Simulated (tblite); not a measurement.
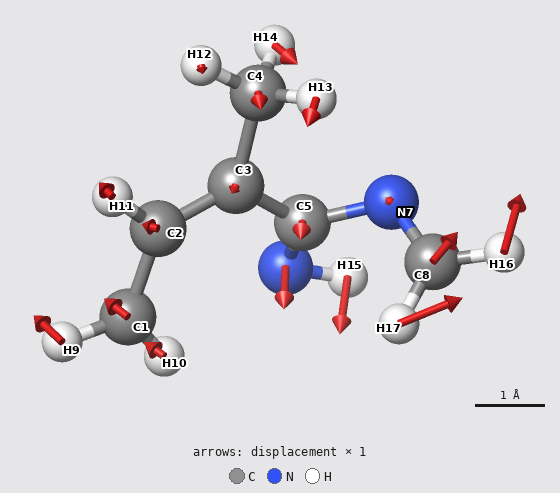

A relaxation of C₆H₉N₂ (multiplicity 2). The starting structure is drawn; red arrows show the displacements, at their true length. The two geometries are superimposed by the best rigid fit.

Style: ball-and-stick. Shown at a tilt.

The calculation used GFN2-xTB geometry optimisation, gas phase in tblite. 

### Describe the change and its energy.

The atom that moves furthest after the best rigid fit is an H atom (1.13 Å). Largest moves by element: H 1.13 Å, N 0.86 Å, C 0.65 Å. Among the contacts that change: C–C 1.443 → 1.353 Å, C–C 1.350 → 1.407 Å, C–N 1.300 → 1.250 Å, C–C 1.480 → 1.438 Å. Bond angles that change, for instance: C–N–C 114.0° → 126.1°, C–N–H 105.1° → 113.6°, N–C–N 116.9° → 122.3°. Among other motions, groups turn about C–C by about 35°, C–N by about 30°. Over 114 geometry steps the energy falls by 0.644 eV. The run took 1 s on 1 thread of Arm Neoverse N1 (shared host).
